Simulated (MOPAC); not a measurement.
# CH4FO2Si (SMILES CO[Si](O)F): PM7

What is the vertical ionisation energy of CH4FO2Si at PM7? 

Program for the calculation: MOPAC 23.2.5.

13 further runs of the same task are left out: 13 set aside as unsound or not needed.

### Step 1. The structure to begin with

The species is CH4FO2Si (9 atoms), meant as a doublet with charge 0. As SMILES, `CO[Si](O)F`. The shape was relaxed beforehand at PM7. This is one conformer, not always the lowest.

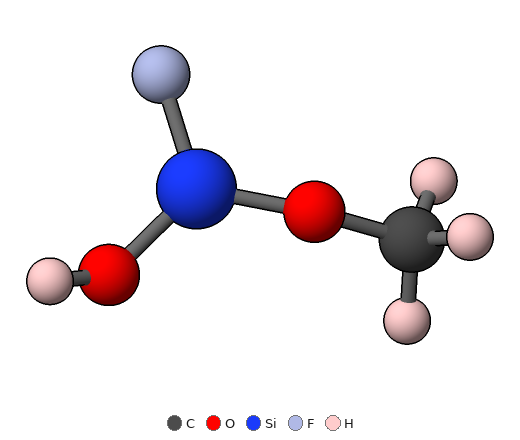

The structure, seen from a chosen angle (carbon dark grey, oxygen red, silicon blue, fluorine light blue, hydrogen pink).

### Step 2. The harmonic vibrations at PM7

job.mop reads:

```
THERMO(298,398,100) UHF DOUBLET FORCE PM7 AUX(PRECISION=6) THREADS=1
CH4FO2Si charge 0
CO[Si](O)F
C -1.509766 1 -0.375114 1 0.420089 1
O -0.338470 1 -0.037025 1 -0.256520 1
Si 1.093626 1 0.442429 1 -0.217240 1
O 2.308229 1 -0.507024 1 -0.138079 1
F 1.367343 1 1.968419 1 -0.175661 1
H -2.235885 1 -0.621686 1 -0.374919 1
H -1.329966 1 -1.252439 1 1.061020 1
H -1.865592 1 0.482723 1 1.011991 1
H 3.048381 1 -0.644732 1 -0.737881 1
```

On the command line:

```sh
mopac job.mop
```

job.out:

```text
MOPAC v23.2.5
PM7 CALCULATION RESULTS
[...]
           Empirical Formula: C H4 O2 Si F  =     9 atoms
      MOLECULAR POINT GROUP   :   C1
[...]
 DIPOLE           X         Y         Z       TOTAL
 POINT-CHG.    -1.968    -1.054     1.410     2.641
 HYBRID         0.476     0.154    -0.024     0.501
 SUM           -1.491    -0.900     1.386     2.226
          GRADIENT NORM =   0.01474
[...]
          ZERO POINT ENERGY      32.313 KCAL/MOL
[...]
 FREQUENCY            32.58         C 1 -- H 8         +31.4% (999.0%)      4.2%
[...]
 FREQUENCY            52.51         C 1 -- H 6         +20.9% (876.9%)     50.0%
[...]
 FREQUENCY          2638.14         C 1 -- H 6         +60.6% ( 80.7%)     99.5%
[...]
 FREQUENCY          2638.93         C 1 -- H 7         +57.7% ( 78.7%)     99.1%
[...]
 FREQUENCY          2713.44         O 4 -- H 9         +99.0% ( 99.6%)     98.5%
[...]
 FREQUENCY          2728.96         C 1 -- H 6         +35.1% ( 56.9%)     96.4%
[...]
   TEMP. (K)   PARTITION FUNCTION   H.O.F.    ENTHALPY  HEAT CAPACITY ENTROPY
                                   KCAL/MOL   CAL/MOLE    CAL/K/MOL  CAL/K/MOL
 298.00  VIB.     0.6441D+03                  3148.0058    16.6817    23.4168
         ROT.     0.1279D+06                   888.2803     2.9808    26.3480
         INT.     0.8237D+08                  4036.2861    19.6625    49.7648
         TRA.     0.8970D+27                  1480.4672     4.9680    39.5668
         TOT.                     -215.846    5516.7533    24.6305    89.3316
 298.00  VIB.     0.6441D+03                  3148.0058    16.6817    23.4168
         ROT.     0.1279D+06                   888.2803     2.9808    26.3480
[...]
           FORCE CONSTANT IN CARTESIAN COORDINATES (Millidynes/A)
    ATOM   CHEMICAL       X               Y               Z
   NUMBER   SYMBOL  FORCE CONSTANT  FORCE CONSTANT  FORCE CONSTANT
      1       C        7.033152        6.019910        6.068242
      2       O        9.827580        1.529643        0.594565
      3      Si        7.480863        2.291557        8.026532
      4       O        4.470781        0.647664        3.872960
      5       F        1.033526        0.633834        4.551962
      6       H        1.076741        3.694742        0.568041
      7       H        1.227311        1.134295        2.978473
      8       H        1.239797        1.384497        2.715793
      9       H        3.303499        0.252162        1.015391
[...]
 * JOB ENDED NORMALLY *
[...]
```

Wall time 0.39 s (1 thread of Arm Neoverse N1, shared host).

### Step 3. The singlet cation: a single-point energy at PM7

mol.mop reads:

```
PM7 1SCF DISP CHARGE=1 THREADS=1 AUX(PRECISION=6)
energy of CH4FO2Si

C     -1.509766 1    -0.375114 1     0.420089 1
O     -0.338470 1    -0.037025 1    -0.256520 1
Si     1.093626 1     0.442429 1    -0.217240 1
O      2.308229 1    -0.507024 1    -0.138079 1
F      1.367343 1     1.968419 1    -0.175661 1
H     -2.235885 1    -0.621686 1    -0.374919 1
H     -1.329966 1    -1.252439 1     1.061020 1
H     -1.865592 1     0.482723 1     1.011991 1
H      3.048381 1    -0.644732 1    -0.737881 1
```

On the command line:

```sh
mopac mol.mop
```

mol.out:

```text
MOPAC v23.2.5
PM7 CALCULATION RESULTS
[...]
           Empirical Formula: C H4 O2 Si F  =     9 atoms
      MOLECULAR POINT GROUP   :   C1
[...]
     SCF FIELD WAS ACHIEVED
[...]
                              SUM =        -17.10908 KCAL/MOL = FINAL HEAT OF FORMATION
          TOTAL ENERGY            =      -1329.38446 EV
          ELECTRONIC ENERGY       =      -3572.11215 EV
          CORE-CORE REPULSION     =       2242.72769 EV
          COSMO AREA              =        117.38 SQUARE ANGSTROMS
          COSMO VOLUME            =        103.05 CUBIC ANGSTROMS
          IONIZATION POTENTIAL    =         17.354928 EV
          HOMO LUMO ENERGIES (EV) =        -17.355 -8.224
          NO. OF FILLED LEVELS    =         15
          MOLECULAR WEIGHT        =         95.1253         POINT GROUP:  C1
[...]
                             CARTESIAN COORDINATES
   1    C       -1.509766000    -0.375114000     0.420089000
   2    O       -0.338470000    -0.037025000    -0.256520000
   3   Si        1.093626000     0.442429000    -0.217240000
   4    O        2.308229000    -0.507024000    -0.138079000
   5    F        1.367343000     1.968419000    -0.175661000
   6    H       -2.235885000    -0.621686000    -0.374919000
   7    H       -1.329966000    -1.252439000     1.061020000
   8    H       -1.865592000     0.482723000     1.011991000
   9    H        3.048381000    -0.644732000    -0.737881000
           Empirical Formula: C H4 O2 Si F  =     9 atoms
      MOLECULAR POINT GROUP   :   C1
[...]
              NET ATOMIC CHARGES AND DIPOLE CONTRIBUTIONS
  ATOM NO.   TYPE          CHARGE      No. of ELECS.   s-Pop       p-Pop       d-Pop
    1          C          -0.058023        4.0580     1.10282     2.95520
    2          O          -0.330931        6.3309     1.63089     4.70004
    3         Si           0.952055        3.0479     0.59039     2.04346     0.41409
    4          O          -0.412626        6.4126     1.65687     4.75576
    5          F          -0.115584        7.1156     1.92010     5.19548
    6          H           0.185304        0.8147     0.81470
    7          H           0.169357        0.8306     0.83064
    8          H           0.168338        0.8317     0.83166
    9          H           0.442110        0.5579     0.55789
 DIPOLE           X         Y         Z       TOTAL
 POINT-CHG.    -0.898    -2.197    -0.059     2.375
 HYBRID         0.520     0.152    -0.455     0.708
 SUM           -0.378    -2.045    -0.514     2.142
[...]
 * JOB ENDED NORMALLY *
[...]
```

Run time: 0.04 s. Hardware: 1 thread of Arm Neoverse N1, shared host.

### Step 4. Outcome

At PM7:

| quantity | value |
| --- | --- |
| run 2, PM7: heat of formation | -215.8 kcal/mol |
| run 2, PM7: lowest harmonic wavenumber | 33 cm⁻¹ |
| run 2, PM7: highest harmonic wavenumber | 2729 cm⁻¹ |
| run 2, PM7: zero-point energy | 135.2 kJ/mol |
| singlet cation: total energy | -48.85398 Eh |
| singlet cation: HOMO energy | -17.36 eV |
| singlet cation: LUMO energy | -8.22 eV |
| singlet cation: HOMO–LUMO gap | 9.13 eV |
| singlet cation: dispersion energy | -1.55 kJ/mol |
| singlet cation: heat of formation | -17.1 kcal/mol |
| vertical ionisation energy (to the singlet cation) | 8.618 eV |

What this shows: The vertical ionisation energy comes to 8.62 eV (832 kJ/mol). Only the singlet of the ionised species was computed; a triplet could lie lower. All 21 modes (run 2, PM7) are real, so the shape is a minimum at this level.
